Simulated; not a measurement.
## Molecular dynamics, with input and output: AlH₃O₂ (part 1 of 3)

System: AlH₃O₂.
Method: RKS LDA/6-31G.

It belongs to a series of runs on one base structure; here: dynamics from the start. Figures and captions count atoms from 1; the log counts them from 0 in places.

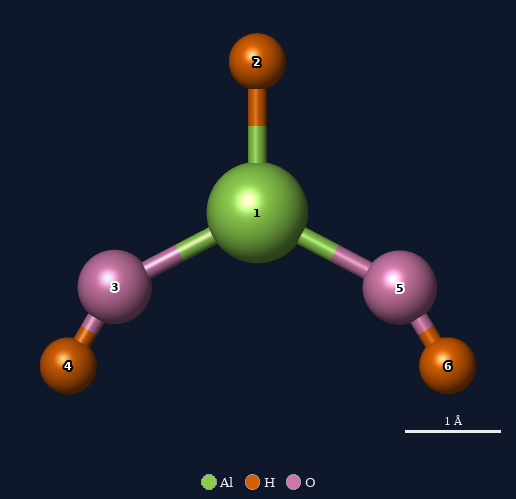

Figure 1. The input geometry (ball-and-stick view, seen on its broad side; atoms are numbered from 1 in the order of the input). Sticks mark near contacts. Bond lengths as drawn: Al–H 1.59 Å, Al–O 1.70 Å and H–O 0.97 Å.

### Results in brief

```json
{"quantity": "outcome", "value": "finished"}
{"quantity": "mean temperature over the second half", "value": "640 K"}
{"quantity": "trajectory", "value": "100 steps, 50 fs"}
{"quantity": "ensemble", "value": "nve"}
{"quantity": "temperature in the input", "value": "1000.0 K"}
{"quantity": "time step", "value": "0.5 fs"}
{"quantity": "potential energy (last step)", "value": "−10681.0575 eV"}
{"quantity": "mean-field energy (last step)", "value": "−10681.0575 eV"}
{"quantity": "largest force (length of the vector) (last step)", "value": "1.992 eV/Å"}
{"quantity": "hardware", "value": "1 thread of Arm Neoverse V1, 24 GiB of memory available, shared host"}
{"quantity": "wall time", "value": "80 s"}
{"quantity": "peak memory", "value": "0.079 GiB"}
```

### Notes

So short a trajectory is not equilibrated.

### Input file
```yaml
crystal:
  periodic: [false, false, false]
  atoms:
    - { symbol: Al, position_ang: [0.001767, -0.161951, 0.191956] }
    - { symbol: H, position_ang: [0.10593, 0.250771, 1.721728] }
    - { symbol: O, position_ang: [1.453764, -0.345488, -0.672492] }
    - { symbol: H, position_ang: [1.888363, -0.55587, -1.509842] }
    - { symbol: O, position_ang: [-1.550472, -0.38482, -0.460177] }
    - { symbol: H, position_ang: [-2.109153, -0.601242, -1.217574] }
basis:
  gaussian: { orbitals: "6-31G" }
hamiltonian:
  xc: lda
md:
  timestep: 0.5
  n_steps: 100
  ensemble: nve
  temperature: 1000.0
  initial_velocities: maxwell_boltzmann
  seed: 816996
```

Run as:
```bash
dft run input.yaml --threads 1 --pin off --max-ram 2048MiB --backend cpu --events-out ev --progress --plain --runs-dir out
```

### The program's output
```
Engine: dft, aarch64-unknown-linux-gnu
Functional definition: SPW92
  exchange = slater_x
  correlation = pw_c
441 factors; integrals over basis functions are off by at most 1.4e-4 eV
mean field evaluation 1: about -10669.0838 eV, gradient 8.3e1 eV
mean field evaluation 2: about -10607.8774 eV, gradient 1.8e2 eV
mean field evaluation 4: about -10681.2110 eV, gradient 3.9e0 eV
mean field evaluation 8: about -10681.2721 eV, gradient 1.4e-1 eV
mean field -10681.27217791 eV, -392.5295125118 hartree, gradient 5.4e-6 eV, S^2 0.000000; 0 other end points of the search recorded, 0 dependent functions left out
the calculation of the forces begins
reference -10681.27221907 eV, -392.5295140243 hartree; 16, 16 occupied and 21, 21 virtual orbitals, 441 factors
md step     0: t =     0.00 fs  T =  1000.0 K  F+E_penalty+E_count = -10681.27217791 eV  E_kin = 0.517040 eV  conserved = -10680.75513791 eV  (23 SCF iters)
these checks for a lower state are left out or cut short: starts, cluster_reference, orbital_swaps, neighbouring_geometries, increment
441 factors; integrals over basis functions are off by at most 1.4e-4 eV
mean field evaluation 16: about -10681.2670 eV, gradient 1.3e0 eV
mean field -10681.26444515 eV, -392.5292283383 hartree, gradient 2.1e-5 eV, S^2 0.000000; 0 other end points of the search recorded, 0 dependent functions left out
the calculation of the forces begins
reference -10681.26448631 eV, -392.5292298509 hartree; 16, 16 occupied and 21, 21 virtual orbitals, 441 factors
md step     1: t =     0.50 fs  T =   985.4 K  F+E_penalty+E_count = -10681.26444515 eV  E_kin = 0.509510 eV  conserved = -10680.75493494 eV  (26 SCF iters)
[... from here on the SCF iterations and repeated set-up lines of each step are left out, up to the last step ...]
md step     2: t =     1.00 fs  T =   948.1 K  F+E_penalty+E_count = -10681.24469244 eV  E_kin = 0.490185 eV  conserved = -10680.75450785 eV  (26 SCF iters)
md step     3: t =     1.50 fs  T =   900.2 K  F+E_penalty+E_count = -10681.21947958 eV  E_kin = 0.465414 eV  conserved = -10680.75406520 eV  (26 SCF iters)
md step     4: t =     2.00 fs  T =   854.8 K  F+E_penalty+E_count = -10681.19573714 eV  E_kin = 0.441973 eV  conserved = -10680.75376410 eV  (26 SCF iters)
md step     5: t =     2.50 fs  T =   821.2 K  F+E_penalty+E_count = -10681.17825857 eV  E_kin = 0.424584 eV  conserved = -10680.75367502 eV  (26 SCF iters)
md step     6: t =     3.00 fs  T =   802.1 K  F+E_penalty+E_count = -10681.16851122 eV  E_kin = 0.414721 eV  conserved = -10680.75379036 eV  (26 SCF iters)
md step     7: t =     3.50 fs  T =   794.2 K  F+E_penalty+E_count = -10681.16469667 eV  E_kin = 0.410647 eV  conserved = -10680.75404961 eV  (26 SCF iters)
md step     8: t =     4.00 fs  T =   789.8 K  F+E_penalty+E_count = -10681.16270001 eV  E_kin = 0.408340 eV  conserved = -10680.75435966 eV  (26 SCF iters)
md step     9: t =     4.50 fs  T =   779.4 K  F+E_penalty+E_count = -10681.15760207 eV  E_kin = 0.402998 eV  conserved = -10680.75460448 eV  (26 SCF iters)
md step    10: t =     5.00 fs  T =   756.0 K  F+E_penalty+E_count = -10681.14554503 eV  E_kin = 0.390881 eV  conserved = -10680.75466373 eV  (26 SCF iters)
md step    11: t =     5.50 fs  T =   717.8 K  F+E_penalty+E_count = -10681.12558853 eV  E_kin = 0.371121 eV  conserved = -10680.75446773 eV  (26 SCF iters)
md step    12: t =     6.00 fs  T =   670.4 K  F+E_penalty+E_count = -10681.10068570 eV  E_kin = 0.346606 eV  conserved = -10680.75407925 eV  (26 SCF iters)
md step    13: t =     6.50 fs  T =   624.5 K  F+E_penalty+E_count = -10681.07662308 eV  E_kin = 0.322905 eV  conserved = -10680.75371759 eV  (26 SCF iters)
md step    14: t =     7.00 fs  T =   590.0 K  F+E_penalty+E_count = -10681.05871112 eV  E_kin = 0.305078 eV  conserved = -10680.75363303 eV  (26 SCF iters)
md step    15: t =     7.50 fs  T =   569.1 K  F+E_penalty+E_count = -10681.04812875 eV  E_kin = 0.294232 eV  conserved = -10680.75389692 eV  (26 SCF iters)
md step    16: t =     8.00 fs  T =   554.3 K  F+E_penalty+E_count = -10681.04090146 eV  E_kin = 0.286574 eV  conserved = -10680.75432754 eV  (26 SCF iters)
md step    17: t =     8.50 fs  T =   533.6 K  F+E_penalty+E_count = -10681.03054310 eV  E_kin = 0.275899 eV  conserved = -10680.75464458 eV  (24 SCF iters)
md step    18: t =     9.00 fs  T =   498.1 K  F+E_penalty+E_count = -10681.01219229 eV  E_kin = 0.257512 eV  conserved = -10680.75468041 eV  (26 SCF iters)
md step    19: t =     9.50 fs  T =   446.3 K  F+E_penalty+E_count = -10680.98519460 eV  E_kin = 0.230740 eV  conserved = -10680.75445418 eV  (26 SCF iters)
md step    20: t =    10.00 fs  T =   384.6 K  F+E_penalty+E_count = -10680.95293292 eV  E_kin = 0.198828 eV  conserved = -10680.75410480 eV  (26 SCF iters)
md step    21: t =    10.50 fs  T =   323.0 K  F+E_penalty+E_count = -10680.92078811 eV  E_kin = 0.167003 eV  conserved = -10680.75378512 eV  (26 SCF iters)
md step    22: t =    11.00 fs  T =   271.1 K  F+E_penalty+E_count = -10680.89378807 eV  E_kin = 0.140195 eV  conserved = -10680.75359300 eV  (26 SCF iters)
md step    23: t =    11.50 fs  T =   234.9 K  F+E_penalty+E_count = -10680.87502913 eV  E_kin = 0.121473 eV  conserved = -10680.75355656 eV  (26 SCF iters)
md step    24: t =    12.00 fs  T =   215.7 K  F+E_penalty+E_count = -10680.86515894 eV  E_kin = 0.111503 eV  conserved = -10680.75365553 eV  (26 SCF iters)
md step    25: t =    12.50 fs  T =   210.4 K  F+E_penalty+E_count = -10680.86264470 eV  E_kin = 0.108795 eV  conserved = -10680.75384962 eV  (26 SCF iters)
md step    26: t =    13.00 fs  T =   213.4 K  F+E_penalty+E_count = -10680.86441464 eV  E_kin = 0.110323 eV  conserved = -10680.75409122 eV  (26 SCF iters)
md step    27: t =    13.50 fs  T =   217.3 K  F+E_penalty+E_count = -10680.86666615 eV  E_kin = 0.112346 eV  conserved = -10680.75431984 eV  (26 SCF iters)
md step    28: t =    14.00 fs  T =   215.5 K  F+E_penalty+E_count = -10680.86588542 eV  E_kin = 0.111430 eV  conserved = -10680.75445563 eV  (26 SCF iters)
md step    29: t =    14.50 fs  T =   204.4 K  F+E_penalty+E_count = -10680.86011686 eV  E_kin = 0.105698 eV  conserved = -10680.75441899 eV  (27 SCF iters)
md step    30: t =    15.00 fs  T =   185.6 K  F+E_penalty+E_count = -10680.85013398 eV  E_kin = 0.095946 eV  conserved = -10680.75418846 eV  (26 SCF iters)
md step    31: t =    15.50 fs  T =   165.9 K  F+E_penalty+E_count = -10680.83964662 eV  E_kin = 0.085785 eV  conserved = -10680.75386148 eV  (27 SCF iters)
md step    32: t =    16.00 fs  T =   154.9 K  F+E_penalty+E_count = -10680.83371993 eV  E_kin = 0.080083 eV  conserved = -10680.75363697 eV  (22 SCF iters)
md step    33: t =    16.50 fs  T =   158.8 K  F+E_penalty+E_count = -10680.83576720 eV  E_kin = 0.082086 eV  conserved = -10680.75368116 eV  (22 SCF iters)
md step    34: t =    17.00 fs  T =   176.3 K  F+E_penalty+E_count = -10680.84511247 eV  E_kin = 0.091134 eV  conserved = -10680.75397878 eV  (22 SCF iters)
md step    35: t =    17.50 fs  T =   199.0 K  F+E_penalty+E_count = -10680.85722514 eV  E_kin = 0.102888 eV  conserved = -10680.75433674 eV  (27 SCF iters)
md step    36: t =    18.00 fs  T =   216.7 K  F+E_penalty+E_count = -10680.86656417 eV  E_kin = 0.112021 eV  conserved = -10680.75454353 eV  (24 SCF iters)
md step    37: t =    18.50 fs  T =   222.9 K  F+E_penalty+E_count = -10680.86976440 eV  E_kin = 0.115250 eV  conserved = -10680.75451485 eV  (26 SCF iters)
md step    38: t =    19.00 fs  T =   218.0 K  F+E_penalty+E_count = -10680.86701565 eV  E_kin = 0.112709 eV  conserved = -10680.75430713 eV  (26 SCF iters)
md step    39: t =    19.50 fs  T =   207.5 K  F+E_penalty+E_count = -10680.86133144 eV  E_kin = 0.107295 eV  conserved = -10680.75403688 eV  (26 SCF iters)
md step    40: t =    20.00 fs  T =   199.3 K  F+E_penalty+E_count = -10680.85682410 eV  E_kin = 0.103022 eV  conserved = -10680.75380173 eV  (26 SCF iters)
md step    41: t =    20.50 fs  T =   200.2 K  F+E_penalty+E_count = -10680.85716799 eV  E_kin = 0.103515 eV  conserved = -10680.75365306 eV  (22 SCF iters)
md step    42: t =    21.00 fs  T =   214.9 K  F+E_penalty+E_count = -10680.86472599 eV  E_kin = 0.111118 eV  conserved = -10680.75360836 eV  (21 SCF iters)
md step    43: t =    21.50 fs  T =   244.7 K  F+E_penalty+E_count = -10680.88021095 eV  E_kin = 0.126540 eV  conserved = -10680.75367142 eV  (21 SCF iters)
md step    44: t =    22.00 fs  T =   287.7 K  F+E_penalty+E_count = -10680.90260935 eV  E_kin = 0.148772 eV  conserved = -10680.75383707 eV  (26 SCF iters)
md step    45: t =    22.50 fs  T =   338.9 K  F+E_penalty+E_count = -10680.92929017 eV  E_kin = 0.175210 eV  conserved = -10680.75408013 eV  (26 SCF iters)
md step    46: t =    23.00 fs  T =   390.9 K  F+E_penalty+E_count = -10680.95645480 eV  E_kin = 0.202116 eV  conserved = -10680.75433925 eV  (26 SCF iters)
md step    47: t =    23.50 fs  T =   436.4 K  F+E_penalty+E_count = -10680.98013854 eV  E_kin = 0.225622 eV  conserved = -10680.75451635 eV  (26 SCF iters)
md step    48: t =    24.00 fs  T =   470.4 K  F+E_penalty+E_count = -10680.99772277 eV  E_kin = 0.243210 eV  conserved = -10680.75451261 eV  (26 SCF iters)
md step    49: t =    24.50 fs  T =   493.3 K  F+E_penalty+E_count = -10681.00937177 eV  E_kin = 0.255068 eV  conserved = -10680.75430336 eV  (26 SCF iters)
md step    50: t =    25.00 fs  T =   511.2 K  F+E_penalty+E_count = -10681.01829131 eV  E_kin = 0.264290 eV  conserved = -10680.75400164 eV  (26 SCF iters)
md step    51: t =    25.50 fs  T =   532.2 K  F+E_penalty+E_count = -10681.02896708 eV  E_kin = 0.275147 eV  conserved = -10680.75381983 eV  (26 SCF iters)
md step    52: t =    26.00 fs  T =   561.2 K  F+E_penalty+E_count = -10681.04405212 eV  E_kin = 0.290144 eV  conserved = -10680.75390835 eV  (26 SCF iters)
md step    53: t =    26.50 fs  T =   595.7 K  F+E_penalty+E_count = -10681.06223117 eV  E_kin = 0.308015 eV  conserved = -10680.75421638 eV  (26 SCF iters)
md step    54: t =    27.00 fs  T =   627.5 K  F+E_penalty+E_count = -10681.07898946 eV  E_kin = 0.324452 eV  conserved = -10680.75453712 eV  (26 SCF iters)
md step    55: t =    27.50 fs  T =   647.8 K  F+E_penalty+E_count = -10681.08963438 eV  E_kin = 0.334949 eV  conserved = -10680.75468527 eV  (24 SCF iters)
md step    56: t =    28.00 fs  T =   652.7 K  F+E_penalty+E_count = -10681.09206224 eV  E_kin = 0.337449 eV  conserved = -10680.75461330 eV  (26 SCF iters)
md step    57: t =    28.50 fs  T =   644.4 K  F+E_penalty+E_count = -10681.08755030 eV  E_kin = 0.333162 eV  conserved = -10680.75438814 eV  (26 SCF iters)
md step    58: t =    29.00 fs  T =   629.9 K  F+E_penalty+E_count = -10681.07979999 eV  E_kin = 0.325689 eV  conserved = -10680.75411103 eV  (26 SCF iters)
md step    59: t =    29.50 fs  T =   618.0 K  F+E_penalty+E_count = -10681.07337094 eV  E_kin = 0.319505 eV  conserved = -10680.75386579 eV  (26 SCF iters)
md step    60: t =    30.00 fs  T =   616.2 K  F+E_penalty+E_count = -10681.07230774 eV  E_kin = 0.318596 eV  conserved = -10680.75371147 eV  (26 SCF iters)
md step    61: t =    30.50 fs  T =   629.4 K  F+E_penalty+E_count = -10681.07913849 eV  E_kin = 0.325449 eV  conserved = -10680.75368989 eV  (26 SCF iters)
md step    62: t =    31.00 fs  T =   658.3 K  F+E_penalty+E_count = -10681.09417956 eV  E_kin = 0.340356 eV  conserved = -10680.75382377 eV  (26 SCF iters)
md step    63: t =    31.50 fs  T =   698.4 K  F+E_penalty+E_count = -10681.11519839 eV  E_kin = 0.361100 eV  conserved = -10680.75409872 eV  (26 SCF iters)
md step    64: t =    32.00 fs  T =   741.3 K  F+E_penalty+E_count = -10681.13770220 eV  E_kin = 0.383262 eV  conserved = -10680.75443982 eV  (26 SCF iters)
md step    65: t =    32.50 fs  T =   776.5 K  F+E_penalty+E_count = -10681.15618382 eV  E_kin = 0.401479 eV  conserved = -10680.75470456 eV  (26 SCF iters)
md step    66: t =    33.00 fs  T =   796.1 K  F+E_penalty+E_count = -10681.16635563 eV  E_kin = 0.411625 eV  conserved = -10680.75473031 eV  (26 SCF iters)
md step    67: t =    33.50 fs  T =   799.0 K  F+E_penalty+E_count = -10681.16758109 eV  E_kin = 0.413130 eV  conserved = -10680.75445154 eV  (26 SCF iters)
md step    68: t =    34.00 fs  T =   792.5 K  F+E_penalty+E_count = -10681.16374898 eV  E_kin = 0.409731 eV  conserved = -10680.75401805 eV  (26 SCF iters)
md step    69: t =    34.50 fs  T =   787.7 K  F+E_penalty+E_count = -10681.16100227 eV  E_kin = 0.407255 eV  conserved = -10680.75374729 eV  (26 SCF iters)
md step    70: t =    35.00 fs  T =   791.6 K  F+E_penalty+E_count = -10681.16316375 eV  E_kin = 0.409302 eV  conserved = -10680.75386203 eV  (26 SCF iters)
md step    71: t =    35.50 fs  T =   801.3 K  F+E_penalty+E_count = -10681.16859334 eV  E_kin = 0.414325 eV  conserved = -10680.75426862 eV  (25 SCF iters)
md step    72: t =    36.00 fs  T =   806.2 K  F+E_penalty+E_count = -10681.17151380 eV  E_kin = 0.416859 eV  conserved = -10680.75465513 eV  (26 SCF iters)
md step    73: t =    36.50 fs  T =   796.2 K  F+E_penalty+E_count = -10681.16646650 eV  E_kin = 0.411688 eV  conserved = -10680.75477894 eV  (26 SCF iters)
md step    74: t =    37.00 fs  T =   768.4 K  F+E_penalty+E_count = -10681.15189761 eV  E_kin = 0.397285 eV  conserved = -10680.75461221 eV  (24 SCF iters)
md step    75: t =    37.50 fs  T =   728.0 K  F+E_penalty+E_count = -10681.13067461 eV  E_kin = 0.376398 eV  conserved = -10680.75427662 eV  (26 SCF iters)
md step    76: t =    38.00 fs  T =   685.4 K  F+E_penalty+E_count = -10681.10830508 eV  E_kin = 0.354382 eV  conserved = -10680.75392312 eV  (26 SCF iters)
md step    77: t =    38.50 fs  T =   651.6 K  F+E_penalty+E_count = -10681.09057878 eV  E_kin = 0.336909 eV  conserved = -10680.75366984 eV  (26 SCF iters)
md step    78: t =    39.00 fs  T =   634.5 K  F+E_penalty+E_count = -10681.08164108 eV  E_kin = 0.328048 eV  conserved = -10680.75359258 eV  (26 SCF iters)
md step    79: t =    39.50 fs  T =   636.3 K  F+E_penalty+E_count = -10681.08273887 eV  E_kin = 0.329014 eV  conserved = -10680.75372516 eV  (25 SCF iters)
md step    80: t =    40.00 fs  T =   653.0 K  F+E_penalty+E_count = -10681.09168626 eV  E_kin = 0.337639 eV  conserved = -10680.75404733 eV  (26 SCF iters)
md step    81: t =    40.50 fs  T =   674.6 K  F+E_penalty+E_count = -10681.10325127 eV  E_kin = 0.348789 eV  conserved = -10680.75446195 eV  (26 SCF iters)
md step    82: t =    41.00 fs  T =   688.5 K  F+E_penalty+E_count = -10681.11077072 eV  E_kin = 0.355981 eV  conserved = -10680.75478988 eV  (26 SCF iters)
md step    83: t =    41.50 fs  T =   685.0 K  F+E_penalty+E_count = -10681.10898433 eV  E_kin = 0.354158 eV  conserved = -10680.75482629 eV  (26 SCF iters)
md step    84: t =    42.00 fs  T =   662.7 K  F+E_penalty+E_count = -10681.09711865 eV  E_kin = 0.342633 eV  conserved = -10680.75448525 eV  (26 SCF iters)
md step    85: t =    42.50 fs  T =   630.7 K  F+E_penalty+E_count = -10681.08004954 eV  E_kin = 0.326105 eV  conserved = -10680.75394501 eV  (26 SCF iters)
md step    86: t =    43.00 fs  T =   603.4 K  F+E_penalty+E_count = -10681.06556858 eV  E_kin = 0.311979 eV  conserved = -10680.75358934 eV  (26 SCF iters)
md step    87: t =    43.50 fs  T =   590.1 K  F+E_penalty+E_count = -10681.05880502 eV  E_kin = 0.305121 eV  conserved = -10680.75368392 eV  (26 SCF iters)
md step    88: t =    44.00 fs  T =   588.6 K  F+E_penalty+E_count = -10681.05842138 eV  E_kin = 0.304306 eV  conserved = -10680.75411579 eV  (26 SCF iters)
md step    89: t =    44.50 fs  T =   587.3 K  F+E_penalty+E_count = -10681.05817858 eV  E_kin = 0.303650 eV  conserved = -10680.75452814 eV  (26 SCF iters)
md step    90: t =    45.00 fs  T =   575.2 K  F+E_penalty+E_count = -10681.05205301 eV  E_kin = 0.297393 eV  conserved = -10680.75465956 eV  (26 SCF iters)
md step    91: t =    45.50 fs  T =   548.7 K  F+E_penalty+E_count = -10681.03816639 eV  E_kin = 0.283675 eV  conserved = -10680.75449182 eV  (26 SCF iters)
md step    92: t =    46.00 fs  T =   512.7 K  F+E_penalty+E_count = -10681.01923015 eV  E_kin = 0.265071 eV  conserved = -10680.75415871 eV  (26 SCF iters)
md step    93: t =    46.50 fs  T =   477.3 K  F+E_penalty+E_count = -10681.00060441 eV  E_kin = 0.246790 eV  conserved = -10680.75381393 eV  (24 SCF iters)
md step    94: t =    47.00 fs  T =   453.2 K  F+E_penalty+E_count = -10680.98788660 eV  E_kin = 0.234314 eV  conserved = -10680.75357243 eV  (26 SCF iters)
md step    95: t =    47.50 fs  T =   447.8 K  F+E_penalty+E_count = -10680.98501763 eV  E_kin = 0.231512 eV  conserved = -10680.75350542 eV  (26 SCF iters)
md step    96: t =    48.00 fs  T =   463.1 K  F+E_penalty+E_count = -10680.99308544 eV  E_kin = 0.239443 eV  conserved = -10680.75364274 eV  (26 SCF iters)
md step    97: t =    48.50 fs  T =   494.9 K  F+E_penalty+E_count = -10681.00985040 eV  E_kin = 0.255890 eV  conserved = -10680.75396013 eV  (26 SCF iters)
md step    98: t =    49.00 fs  T =   533.5 K  F+E_penalty+E_count = -10681.03018673 eV  E_kin = 0.275827 eV  conserved = -10680.75435975 eV  (26 SCF iters)
md step    99: t =    49.50 fs  T =   566.7 K  F+E_penalty+E_count = -10681.04769828 eV  E_kin = 0.293028 eV  conserved = -10680.75467041 eV  (26 SCF iters)
these checks for a lower state are left out or cut short: starts, cluster_reference, orbital_swaps, neighbouring_geometries, increment
441 factors; integrals over basis functions are off by at most 1.4e-4 eV
mean field -10681.05741805 eV, -392.5216202326 hartree, gradient 2.3e-5 eV, S^2 0.000000; 0 other end points of the search recorded, 0 dependent functions left out
the calculation of the forces begins
reference -10681.05745842 eV, -392.5216217160 hartree; 16, 16 occupied and 21, 21 virtual orbitals, 441 factors
441 factors; integrals over basis functions are off by at most 1.4e-4 eV
mean field evaluation 800: about -10680.8585 eV, gradient 8.4e0 eV
mean field -10681.05741805 eV, -392.5216202326 hartree, gradient 2.3e-5 eV, S^2 0.000000; 1 other end points of the search recorded, 0 dependent functions left out
the calculation of the forces begins
reference -10681.05745842 eV, -392.5216217160 hartree; 16, 16 occupied and 21, 21 virtual orbitals, 441 factors
md step   100: t =    50.00 fs  T =   585.5 K  F+E_penalty+E_count = -10681.05741805 eV  E_kin = 0.302711 eV  conserved = -10680.75470703 eV  (24 SCF iters)
```
